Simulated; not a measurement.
Consider CH₂Cl₂Si (SMILES ClC[Si]Cl).

Input file:

```
crystal:
  periodic: [false, false, false]
  atoms:
    - {symbol: C, position_ang: [-0.417046, 0.676210, 0.649132]}
    - {symbol: Cl, position_ang: [0.378814, 2.336251, 0.828684]}
    - {symbol: Cl, position_ang: [2.186633, -0.768821, -0.117428]}
    - {symbol: Si, position_ang: [0.607107, 0.370729, -0.970573]}
    - {symbol: H, position_ang: [-0.197642, 0.104126, 1.550942]}
    - {symbol: H, position_ang: [-1.488126, 0.851515, 0.534693]}
basis:
  gaussian:
    orbitals: def2-TZVPD
hamiltonian:
  xc: {name: PBE0}
output:
  forces: true
  orbitals: {seedname: orbitals}
```

Command:

```sh
dft run input.yaml --threads 1 --pin off --max-ram 2610MiB --events-out events.jsonl --progress --plain --runs-dir runs
```

Geometry: B3LYP/6-31G*.

All numbers below come from isolated molecule in a Gaussian basis; Kohn-Sham density functional theory, functional PBE0.

What can the converged electron density and electron localisation function tell about the bonding?

Answer. C–Cl (1.85 Å): ρ at the midpoint is about 1.1 e/Å³; the ELF peaks at about 0.85 between the atoms, as expected for a shared electron pair.
C–Si (1.94 Å): the density is about 0.87 e/Å³ at the midpoint; the ELF peaks at about 0.95 between the atoms (a covalent bond).

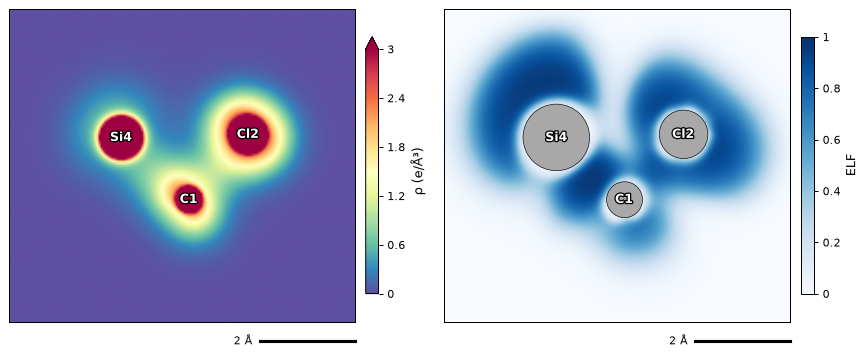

Computed electron density and electron localisation function on the plane of atoms Cl2, C1 and Si4, in this order. Grey discs cover the atomic cores in the ELF map. 

Timing: the run behind this (6 atoms in its input) took 11 s of wall time on one thread of Arm Neoverse V2. The host was shared, and the program was a development build.
